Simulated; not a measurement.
Single-point calculation, with input and output: CH$_{6}$BFOSi

System: CH$_{6}$BFOSi.
Method: RKS PBE1PBE/cc-pVTZ-DK.

The geometry comes from this level: PBE0-D4/def2-TZVP.

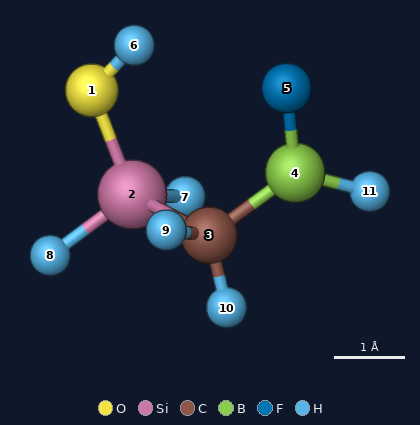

*The structure as given in the input (ball-and-stick view, seen at a tilt; atoms are numbered from 1 in the order of the input).*

**Input**
```yaml
crystal:
  periodic: [false, false, false]
  atoms:
    - {symbol: O, position_ang: [-1.910946, -0.181874, 0.740219]}
    - {symbol: Si, position_ang: [-0.450061, -0.934867, 0.680180]}
    - {symbol: C, position_ang: [0.908601, 0.296156, 0.239496]}
    - {symbol: B, position_ang: [0.669949, 0.826696, -1.184652]}
    - {symbol: F, position_ang: [-0.296981, 1.727795, -1.382527]}
    - {symbol: H, position_ang: [-2.122318, 0.440093, 0.041657]}
    - {symbol: H, position_ang: [-0.443872, -2.041171, -0.317009]}
    - {symbol: H, position_ang: [-0.219982, -1.497492, 2.031184]}
    - {symbol: H, position_ang: [0.824002, 1.083787, 0.996477]}
    - {symbol: H, position_ang: [1.867073, -0.219457, 0.342946]}
    - {symbol: H, position_ang: [1.239934, 0.443434, -2.167471]}
basis:
  gaussian: {orbitals: cc-pVTZ-DK, point_charges: [{charge: 0.50, position_ang: [5.625, -0.168, 0.202]}]}
hamiltonian: {xc: {name: PBE1PBE}}
```

Hardware: 4 threads of Intel Xeon, 15 GiB of memory available, shared host.

Launch command:
```bash
dft run in.yaml --threads 4 --pin off --events-out ev --progress --plain --max-ram 10444MiB
```

**The program's output**
```
Error: YAML parse error: error: line 17 column 19: hamiltonian.xc: no functional is named "PBE1PBE"; the names, which are not case-sensitive, are SVWN5, SPW92, PBE, PBE0, PBEsol, revPBE, revPBE0, RPBE, rPW86-PBE, HSE06, wPBEh, LC-wPBE, HISS, HF, BLYP, B3LYP, B3LYP5, BHLYP, CAM-B3LYP, r2SCAN, r2SCANh, r2SCAN0, r2SCAN50, B97, wB97, wB97X, wB97X-V, B97M-V, wB97M-V, B2PLYP, B2GP-PLYP, PBE0-DH, PBE-QIDH
  --> <input>:17:19
   |
15 | basis:
16 |   gaussian: {orbitals: cc-pVTZ-DK, point_charges: [{charge: 0.50, position_ang: [5.…
17 | hamiltonian: {xc: {name: PBE1PBE}}
   |                   ^ hamiltonian.xc: no functional is named "PBE1PBE"; the names, which are not case-sensitive, are SVWN5, SPW92, PBE, PBE0, PBEsol, revPBE, revPBE0, RPBE, rPW86-PBE, HSE06, wPBEh, LC-wPBE, HISS, HF, BLYP, B3LYP, B3LYP5, BHLYP, CAM-B3LYP, r2SCAN, r2SCANh, r2SCAN0, r2SCAN50, B97, wB97, wB97X, wB97X-V, B97M-V, wB97M-V, B2PLYP, B2GP-PLYP, PBE0-DH, PBE-QIDH
```

**What the run reported**

- outcome: refused by the program

**Diagnosis**

This input holds a deliberate fault: method. The program refused the input: “YAML parse error: error: line 17 column 19: hamiltonian.xc: no functional is named "PBE1PBE" …”

Cost: the run behind this (11 atoms in its input) lasted 0.05 s of wall time on 4 threads of Intel Xeon Platinum 8488C. The machine was shared, and the program was a development build.
